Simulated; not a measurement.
**A Si vacancy and O started on a Si site in 4H SiC, 95 atoms, charge 0**

How high is the barrier for this jump? The start is relaxed, a band joins it to the far end, and PBEsol and HSE06 are the levels used.

Method: density functional theory, PAW datasets, plane waves.

### 1 The system as built

95 atoms (46 Si, 1 O, 48 C); a = 9.234 Å, b = 10.663 Å, c = 10.076 Å, α = 90.00°, β = 90.00°, γ = 90.00°. All atoms were shaken off their sites by about 0.02 Å along each axis; atoms next to an added one may be pushed further to make room. Defect site 1: (0.333, 0.500, 0.500). Defect site 2: (0.167, 0.250, 0.500).

Steps to follow: (2) PBEsol relaxation at the single k point (¼, ¼, ¼), on 1 × NVIDIA H100 80GB HBM3 with 4 threads of AMD EPYC 7R13; (3) HSE06 single point at the single k point (¼, ¼, ¼), on 1 × NVIDIA H100 80GB HBM3 with 4 threads of AMD EPYC 7R13; (4) PBEsol band at the single k point (¼, ¼, ¼), on 1 × NVIDIA H100 80GB HBM3 with 4 threads of AMD EPYC 7R13; (5) HSE06 single point at the single k point (¼, ¼, ¼), on 1 × NVIDIA H100 80GB HBM3 with 4 threads of AMD EPYC 7R13.

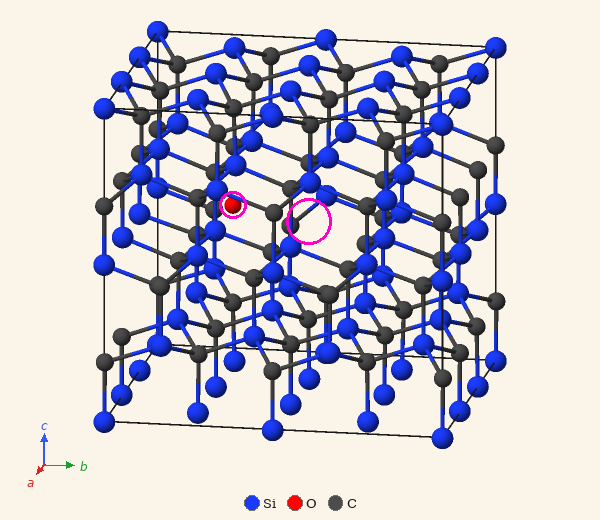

Start, viewed slightly off an axis; silicon blue, oxygen red, carbon dark grey. Rings mark the defect. Atoms on faces are repeated.

### 2 PBEsol relaxation in the fixed cell

Contents of in.yaml:

```yaml
crystal:
  lattice:
    - [9.234204, 0.000000, 0.000000]
    - [0.000000, 10.662740, 0.000000]
    - [0.000000, 0.000000, 10.075947]
  atoms:
    - { symbol: Si, position: [0.000978, 0.999443, 0.499105] }
    - { symbol: Si, position: [0.336718, 0.999164, 0.498240] }
    - { symbol: Si, position: [0.000968, 0.499830, 0.499815] }
    - { symbol: Si, position: [0.665088, 0.001259, 0.504562] }
    - { symbol: Si, position: [0.498838, 0.248936, 0.497572] }
    - { symbol: Si, position: [0.167566, 0.747385, 0.499660] }
    - { symbol: Si, position: [0.832772, 0.248209, 0.499712] }
    - { symbol: Si, position: [0.668086, 0.498970, 0.500577] }
    - { symbol: Si, position: [0.497611, 0.748941, 0.498454] }
    - { symbol: Si, position: [0.831087, 0.749732, 0.497762] }
    - { symbol: Si, position: [0.997797, 0.167376, 0.248778] }
    - { symbol: Si, position: [0.331422, 0.166821, 0.254808] }
    - { symbol: Si, position: [0.163724, 0.415413, 0.246844] }
    - { symbol: Si, position: [0.000986, 0.666175, 0.252772] }
    - { symbol: Si, position: [0.663917, 0.163976, 0.251396] }
    - { symbol: Si, position: [0.497400, 0.417933, 0.251668] }
    - { symbol: Si, position: [0.337903, 0.666768, 0.248308] }
    - { symbol: Si, position: [0.166982, 0.914598, 0.251123] }
    - { symbol: Si, position: [0.833538, 0.416802, 0.251350] }
    - { symbol: Si, position: [0.665268, 0.667353, 0.247954] }
    - { symbol: Si, position: [0.497775, 0.915085, 0.248261] }
    - { symbol: Si, position: [0.833956, 0.918265, 0.251158] }
    - { symbol: Si, position: [0.168352, 0.085918, 0.750119] }
    - { symbol: Si, position: [0.999285, 0.333507, 0.754013] }
    - { symbol: Si, position: [0.501170, 0.082787, 0.750140] }
    - { symbol: Si, position: [0.331749, 0.331370, 0.747160] }
    - { symbol: Si, position: [0.163892, 0.581599, 0.746955] }
    - { symbol: Si, position: [0.998571, 0.834156, 0.748560] }
    - { symbol: Si, position: [0.830219, 0.083215, 0.749557] }
    - { symbol: Si, position: [0.667701, 0.336252, 0.752412] }
    - { symbol: Si, position: [0.502033, 0.583585, 0.748994] }
    - { symbol: Si, position: [0.329379, 0.835991, 0.753431] }
    - { symbol: Si, position: [0.833043, 0.582362, 0.750831] }
    - { symbol: Si, position: [0.664060, 0.832498, 0.749160] }
    - { symbol: Si, position: [0.999220, 0.999800, 0.997452] }
    - { symbol: Si, position: [0.333126, 0.999383, 0.997824] }
    - { symbol: Si, position: [0.163438, 0.252873, 0.998816] }
    - { symbol: Si, position: [0.999471, 0.497630, 0.997048] }
    - { symbol: Si, position: [0.667006, 0.998624, 0.001893] }
    - { symbol: Si, position: [0.501694, 0.251327, 0.000138] }
    - { symbol: Si, position: [0.332192, 0.500932, 0.996636] }
    - { symbol: Si, position: [0.167462, 0.748506, 0.998270] }
    - { symbol: Si, position: [0.832182, 0.250192, 0.998372] }
    - { symbol: Si, position: [0.671324, 0.499035, 0.998698] }
    - { symbol: Si, position: [0.500174, 0.749036, 0.000349] }
    - { symbol: Si, position: [0.832877, 0.753427, 0.996447] }
    - { symbol: O, position: [0.170825, 0.249429, 0.498606] }
    - { symbol: C, position: [0.000836, 0.001433, 0.188798] }
    - { symbol: C, position: [0.334569, 0.995486, 0.190150] }
    - { symbol: C, position: [0.164694, 0.247822, 0.186141] }
    - { symbol: C, position: [0.998044, 0.496815, 0.185470] }
    - { symbol: C, position: [0.665591, 0.998546, 0.187380] }
    - { symbol: C, position: [0.497710, 0.250100, 0.185165] }
    - { symbol: C, position: [0.331773, 0.497151, 0.187275] }
    - { symbol: C, position: [0.162027, 0.752995, 0.187885] }
    - { symbol: C, position: [0.831367, 0.252096, 0.185961] }
    - { symbol: C, position: [0.665768, 0.498557, 0.189266] }
    - { symbol: C, position: [0.497586, 0.750765, 0.189306] }
    - { symbol: C, position: [0.830957, 0.749923, 0.186633] }
    - { symbol: C, position: [0.998792, 0.999264, 0.685733] }
    - { symbol: C, position: [0.333494, 0.000004, 0.689671] }
    - { symbol: C, position: [0.167483, 0.253336, 0.684715] }
    - { symbol: C, position: [0.995041, 0.501141, 0.690351] }
    - { symbol: C, position: [0.665825, 0.999394, 0.684682] }
    - { symbol: C, position: [0.501153, 0.247634, 0.684033] }
    - { symbol: C, position: [0.334552, 0.501112, 0.687036] }
    - { symbol: C, position: [0.166329, 0.751634, 0.688016] }
    - { symbol: C, position: [0.832550, 0.249371, 0.684807] }
    - { symbol: C, position: [0.669790, 0.500289, 0.686767] }
    - { symbol: C, position: [0.501378, 0.747715, 0.686424] }
    - { symbol: C, position: [0.831882, 0.750789, 0.684258] }
    - { symbol: C, position: [0.002876, 0.167399, 0.438838] }
    - { symbol: C, position: [0.329926, 0.168194, 0.439087] }
    - { symbol: C, position: [0.162482, 0.417829, 0.440421] }
    - { symbol: C, position: [0.998796, 0.666927, 0.438063] }
    - { symbol: C, position: [0.663573, 0.167478, 0.438358] }
    - { symbol: C, position: [0.504787, 0.416859, 0.440158] }
    - { symbol: C, position: [0.334079, 0.667661, 0.436715] }
    - { symbol: C, position: [0.165789, 0.917975, 0.437207] }
    - { symbol: C, position: [0.833621, 0.416333, 0.437997] }
    - { symbol: C, position: [0.667883, 0.668883, 0.437739] }
    - { symbol: C, position: [0.498906, 0.917500, 0.438759] }
    - { symbol: C, position: [0.836716, 0.916987, 0.440533] }
    - { symbol: C, position: [0.167184, 0.085001, 0.937833] }
    - { symbol: C, position: [0.001284, 0.334494, 0.936928] }
    - { symbol: C, position: [0.502448, 0.086531, 0.937353] }
    - { symbol: C, position: [0.332725, 0.336712, 0.935848] }
    - { symbol: C, position: [0.168065, 0.582533, 0.937687] }
    - { symbol: C, position: [0.001893, 0.833463, 0.937994] }
    - { symbol: C, position: [0.833278, 0.082851, 0.937832] }
    - { symbol: C, position: [0.668984, 0.329767, 0.935072] }
    - { symbol: C, position: [0.500022, 0.586143, 0.934701] }
    - { symbol: C, position: [0.335438, 0.833651, 0.937659] }
    - { symbol: C, position: [0.835747, 0.583244, 0.936788] }
    - { symbol: C, position: [0.664788, 0.832133, 0.940059] }
  symmetry: { detect: false }
kpoints:
  mp_grid: { grid: [1, 1, 1], shift: [0.25, 0.25, 0.25] }
hamiltonian:
  xc: pbesol
scf:
  occupations: { method: fermi_dirac, width: 0.01 }
relax:
  f_tol: 0.03
  max_steps: 80
  escape_saddle: false
  adjacent_minimum: "off"
output:
  forces: true
  eigenvalues: true
  populations: true
```

On the command line:

```
> dft run in.yaml --threads 4 --pin off --max-ram 42750MiB --runs-dir r --events-out ev --progress --plain --backend cuda --devices 0, --max-vram 37GiB
```

The log of the run:

```text
Pseudopotentials: kind: paw
Functional definition: PBEsol
  exchange = pbesol_x
  correlation = pbesol_c
Crystal: 95 atoms, lattice volume = 992.097 Å³
Basis set: ecut = 420 eV, 19405 PW (Γ), exchange–correlation on 128×144×144 points (8 copies of the dense FFT grid, shifted against one another)
Bands: 286, of which v1, the nominal top of the filled ones, is band 191 counted from 1 (190 counted from 0)
Symmetry: 1 space group operations
k-points: 1
Non-local potential: Si, projectors of the file, l = 0: 2, l = 1: 2, l = 2: 2
Non-local potential: O, projectors of the file, l = 0: 2, l = 1: 2, l = 2: 1
Non-local potential: C, projectors of the file, l = 0: 2, l = 1: 2, l = 2: 1
PAW form: soft (Blöchl's): semilocal exchange-correlation on the pseudo side does not see the compensation charge
PAW frozen core: Si, regenerated for the run's functional, and the local potential with it (the file was generated under x = pbe(κ = 0.804, μ = 0.2195149727645171), c = pbe(β = 0.06672455060314922))
PAW frozen core: O, regenerated for the run's functional, and the local potential with it (the file was generated under x = pbe(κ = 0.804, μ = 0.2195149727645171), c = pbe(β = 0.06672455060314922))
PAW frozen core: C, regenerated for the run's functional, and the local potential with it (the file was generated under x = pbe(κ = 0.804, μ = 0.2195149727645171), c = pbe(β = 0.06672455060314922))
PAW one-centre angular grid: Si, 110 points (default); XC on 64 Gauss nodes
PAW one-centre angular grid: O, 110 points (default); XC on 64 Gauss nodes
PAW one-centre angular grid: C, 110 points (default); XC on 64 Gauss nodes
Initial density: superposition of atomic densities (neutral atoms: chi_scale 0, normalization atom), corrected by the library's trained network
Initial wavefunctions: pseudopotential atomic-orbital guess
Functional: x = pbesol(κ = 0.804, μ = 0.12345679012345678), c = pbesol(β = 0.046)
SCF iter   1: F=—  HF=-40998.159304 eV  |F-HF|=—  |Δ(HF+E_count)|=         —  Δρ=1.43e-2  dr2=4.58e0  ethr=1.77e-3  ⟨swp⟩=6.0  Hψ=1317  notcnv=0  defer=42
preconditioner: auto → Resta (q_TF=auto, 2.327 Å⁻¹)  ε∞=4.9  [insulator: Δε(μ)=0.282 eV  Ē_g=11.649 eV  σ=0.010 eV  W_gap=1.00  n_scr=218 (ndim 8)  ℏωp=23.0 eV  f_vac=0.000  D(μ)=0.00/eV (n_scr^D=0)  ε∞_Penn≈4.9]
SCF iter   2: F=—  HF=-40997.572424 eV  |F-HF|=—  |Δ(HF+E_count)|=   5.87e-1  Δρ=7.05e-3  dr2=7.93e-1  ethr=1.20e-3  ⟨swp⟩=2.0  Hψ=332  notcnv=0  defer=59
[... 5 lines of SCF cycles left out ...]
SCF iter   8: F=—  HF=-40997.473819 eV  |F-HF|=—  |Δ(HF+E_count)|=   1.08e-5  Δρ=1.52e-4  dr2=5.63e-4  ethr=7.92e-8  ⟨swp⟩=2.0  Hψ=298  notcnv=0  defer=86
SCF iter   9: F=-40997.473798 eV  HF=-40997.473806 eV  |F-HF|=7.86e-6  |Δ(HF+E_count)|=   1.33e-5  Δρ=1.95e-5  dr2=8.89e-6  ethr=5.89e-9  ⟨swp⟩=13.0  Hψ=1569  notcnv=0
SCF 1 converged in 9 iterations: F = -40997.473798 eV  dr2 = 8.89e-6
relax step   1: F+E_penalty+E_count = -40997.47379770 eV  Δ(F+E_penalty+E_count) = +0.000e0 eV  max|allowed force component| = 2.058e0 eV/Å  Δτ_max = 0.0000 Å  (9 SCF iters, dr2 threshold 2.25e-5 eV, accepted)
[... from here on, the SCF cycles and remarks between the steps are left out, and one step in 2 is shown ...]
relax step   2: F+E_penalty+E_count = -40998.78579738 eV  Δ(F+E_penalty+E_count) = -1.312e0 eV  max|allowed force component| = 9.438e-1 eV/Å  Δτ_max = 0.1073 Å  (7 SCF iters, dr2 threshold 1.00e-4 eV, accepted)
relax step   4: F+E_penalty+E_count = -40999.32502020 eV  Δ(F+E_penalty+E_count) = -7.535e-2 eV  max|allowed force component| = 1.013e0 eV/Å  Δτ_max = 0.0370 Å  (7 SCF iters, dr2 threshold 1.00e-4 eV, accepted)
relax step   6: F+E_penalty+E_count = -40999.80824652 eV  Δ(F+E_penalty+E_count) = +1.853e-2 eV  max|allowed force component| = 6.628e0 eV/Å  Δτ_max = 0.1950 Å  (10 SCF iters, dr2 threshold 1.00e-4 eV, rejected (line search))
relax step   8: F+E_penalty+E_count = -41000.42054786 eV  Δ(F+E_penalty+E_count) = -2.220e-1 eV  max|allowed force component| = 1.177e0 eV/Å  Δτ_max = 0.1000 Å  (9 SCF iters, dr2 threshold 1.00e-4 eV, accepted)
relax step  10: F+E_penalty+E_count = -41000.55510557 eV  Δ(F+E_penalty+E_count) = -1.628e-3 eV  max|allowed force component| = 6.641e-1 eV/Å  Δτ_max = 0.0918 Å  (6 SCF iters, dr2 threshold 1.00e-4 eV, accepted)
relax step  12: F+E_penalty+E_count = -41000.63498000 eV  Δ(F+E_penalty+E_count) = -2.659e-2 eV  max|allowed force component| = 2.537e-1 eV/Å  Δτ_max = 0.1425 Å  (9 SCF iters, dr2 threshold 8.02e-6 eV, accepted)
relax step  14: F+E_penalty+E_count = -41000.70153692 eV  Δ(F+E_penalty+E_count) = -2.745e-2 eV  max|allowed force component| = 6.988e-1 eV/Å  Δτ_max = 0.1917 Å  (6 SCF iters, dr2 threshold 1.00e-4 eV, accepted)
relax step  16: F+E_penalty+E_count = -41000.72399721 eV  Δ(F+E_penalty+E_count) = -2.246e-2 eV  max|allowed force component| = 3.499e-2 eV/Å  Δτ_max = 0.0215 Å  (8 SCF iters, accepted)
relax step  17: F+E_penalty+E_count = -41000.72532866 eV  Δ(F+E_penalty+E_count) = -1.331e-3 eV  max|allowed force component| = 2.370e-2 eV/Å  Δτ_max = 0.0224 Å  (8 SCF iters, accepted)
SCF converged after 8 iterations
Free energy (F): -41000.725329 eV
Harris-Foulkes:  -41000.725329 eV  (|F-HF|=3.43e-8)
Internal energy: -41000.721972 eV  (E = F + TS)
E sigma→0 (E₀):  -41000.723650 eV
Entropy (-TS):   -0.003357 eV (-0.035 meV/atom)
Fermi energy:    9.522193 eV
--- Per-component energies (eV) ---
  E_band       = 1185.196891
  E_kinetic    = 6561.020985
  E_local      = -5610.810038  (includes V_loc(G=0)·N_el)
  E_nonlocal   = 2502.386266
  E_hartree    = 1714.874649
  E_xc         = -4973.352459
  E_vxc        = -5222.711091  (∫ρ·V_xc dr)
  E_paw        = -27680.759967  (= ΣΔE_a)
  E_vpaw       = -474.441220  (= ΣTr[D̂ρ^β])
  E_aug_tail   = 0.002985  (compensation charges beyond the density's cutoff)
  E_ewald      = -13516.584296
  E_core_change = 2.499902  (= ΣΔE_core)
  E_smearing   = -0.003357  (= −TS)
  E_closure    = 0.000000  (closes the sum)
  Σ components = -41000.725329   (vs F -41000.725329, Δ=0.00e0)
--- Forces (eV/Å), atoms counted from 1 ---
  atom   1  Si    -0.00012278    -0.00645524     0.00241667
  atom   2  Si     0.00094153    -0.00179949     0.00243843
  atom   3  Si    -0.00336717    -0.00066204     0.01284481
[... 1 atom left out ...]
  atom   5  Si     0.00505586     0.00782229     0.00175493
[... 5 atoms left out ...]
  atom  11  Si    -0.00114105     0.00210869    -0.00936197
[... 1 atom left out ...]
  atom  13  Si     0.00678141    -0.01436756    -0.00385118
[... 12 atoms left out ...]
  atom  26  Si     0.00065599     0.01306682    -0.00026335
[... 20 atoms left out ...]
  atom  47  O      0.00331041     0.02369669    -0.00317905
[... 14 atoms left out ...]
  atom  62  C     -0.00766393    -0.00178156     0.00067828
[... 3 atoms left out ...]
  atom  66  C     -0.00682852    -0.00564160    -0.00391112
[... 6 atoms left out ...]
  atom  73  C      0.00837060    -0.00603936    -0.00548690
  atom  74  C     -0.00149286     0.00098682     0.00692413
[... 2 atoms left out ...]
  atom  77  C      0.00135067     0.00062761    -0.00666600
[... 2 atoms left out ...]
  atom  80  C      0.01173691    -0.00721126     0.00097322
[... 15 atoms left out ...]
  max |Σ_I F_I| component: 1.26e-4 eV/Å
--- Band table (eV) ---
[... 1 line left out ...]
--- Relaxed structure (17 steps of the walk, 15 accepted, 0 SCFs on fresh bases) ---
  F+E_penalty+E_count = -41000.72532866 eV   max|allowed force component| = 2.370e-2 eV/Å
  atoms:
    - { symbol: Si, position: [-0.002119518746318687, 0.9993030756975196, 0.49999855012442135] }
    - { symbol: Si, position: [0.3291841940084103, 0.9971563135197193, 0.5007852623910568] }
    - { symbol: Si, position: [-0.00746607935555724, 0.5046476990169371, 0.5028495152786503] }
[... 1 atom left out ...]
    - { symbol: Si, position: [0.49767926485783426, 0.2503756692067539, 0.5020107652344493] }
[... 20 atoms left out ...]
    - { symbol: Si, position: [0.3333918523050155, 0.3330281752319229, 0.7480197488866973] }
[... 20 atoms left out ...]
    - { symbol: O, position: [0.2333829975729458, 0.34668354025819104, 0.497861855095356] }
[... 14 atoms left out ...]
    - { symbol: C, position: [0.16495003272998096, 0.24852594933553498, 0.7070663987222648] }
[... 3 atoms left out ...]
    - { symbol: C, position: [0.33526659459091335, 0.5005042160849352, 0.7050336944005601] }
[... 6 atoms left out ...]
    - { symbol: C, position: [0.3525324886339307, 0.1552130663255379, 0.4302365912567233] }
    - { symbol: C, position: [0.15298067130696547, 0.41334857134566744, 0.43110582618131343] }
[... 2 atoms left out ...]
    - { symbol: C, position: [0.5188628577999816, 0.4074462190304693, 0.4321028896067915] }
[... 18 atoms left out; the next input holds them all, rounded ...]
--- Löwdin populations: 95 sites ---
  site symbol       q [e]
     0     Si      2.9406
     1     Si      2.9404
     2     Si      2.9642
[... 1 atom left out ...]
     4     Si      2.9185
[... 20 atoms left out ...]
    25     Si      2.9234
[... 20 atoms left out ...]
    46      O      6.1689
[... 14 atoms left out ...]
    61      C      4.7473
[... 3 atoms left out ...]
    65      C      4.7849
[... 6 atoms left out ...]
    72      C      4.7367
    73      C      4.1025
[... 2 atoms left out ...]
    76      C      4.7735
[... 18 atoms left out ...]
  spilling = 0.010124 (of n_electrons = 382.000000)
```

Run time: 23 s. Hardware: 1 × NVIDIA H100 80GB HBM3 with 4 threads of AMD EPYC 7R13, shared host; peak host memory 1.5 GiB.

Step by step:

| accepted step | energy change (eV) | largest force component (eV/Å) | SCF cycles |
| --- | --- | --- | --- |
| 1 | 0.000 | 2.058 | 9 |
| 2 | -1.312 | 0.944 | 7 |
| 3 | -1.776 | 0.745 | 7 |
| 4 | -1.851 | 1.013 | 7 |
| 5 | -2.353 | 1.719 | 9 |
| 6 | -2.725 | 1.683 | 11 |
| 7 | -2.947 | 1.177 | 9 |
| 8 | -3.080 | 0.624 | 7 |
| 9 | -3.081 | 0.664 | 6 |
| 10 | -3.135 | 0.244 | 7 |
| 11 | -3.161 | 0.254 | 9 |
| 12 | -3.200 | 0.863 | 7 |
| 13 | -3.228 | 0.699 | 6 |
| 14 | -3.250 | 0.035 | 8 |
| 15 | -3.252 | 0.024 | 8 |

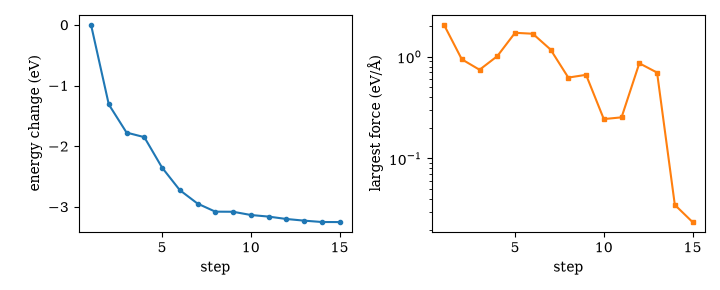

Energy and largest force component along the relaxation.

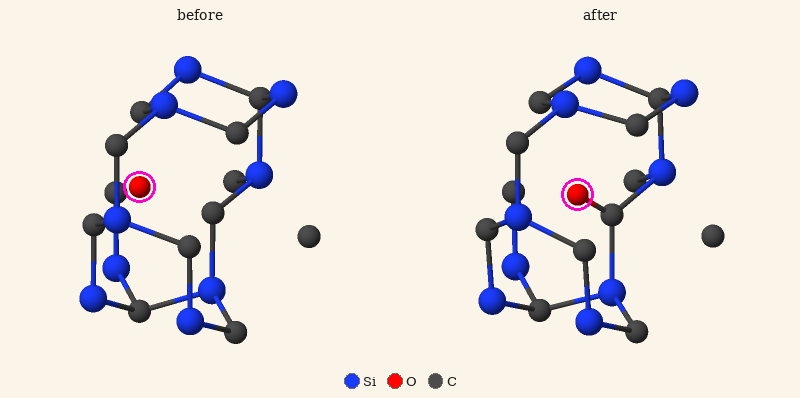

Close-up of the defect before (left) and after (right) the relaxation. The placed atom is ringed.

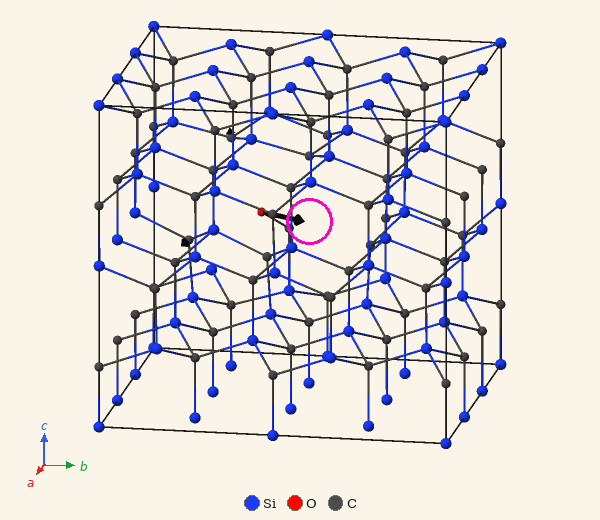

The relaxed cell; black arrows show the larger shifts of the atoms, drawn 1.4 times longer.

Distances from the placed atom O47:

| atom | before (Å) | after (Å) | own shift (Å) |
| --- | --- | --- | --- |
| C74 | 1.890 | 1.228 | 0.137 |
| C73 | 1.808 | 2.417 | 0.266 |
| C62 | 1.876 | 2.437 | 0.232 |
| Si5 | 3.029 | 2.648 | 0.048 |
| Si26 | 3.040 | 2.688 | 0.025 |
| Si13 | 3.094 | 2.771 | 0.071 |
| Si3 | 3.097 | 2.790 | 0.098 |
| C77 | 3.612 | 2.794 | 0.183 |

Spacing of the frontier levels at the single k point (¼, ¼, ¼): 0.08 eV (9.481 to 9.563 eV). This point lies off Γ, so the spacing can exceed the gap by much.

[end of part 1 of 4]
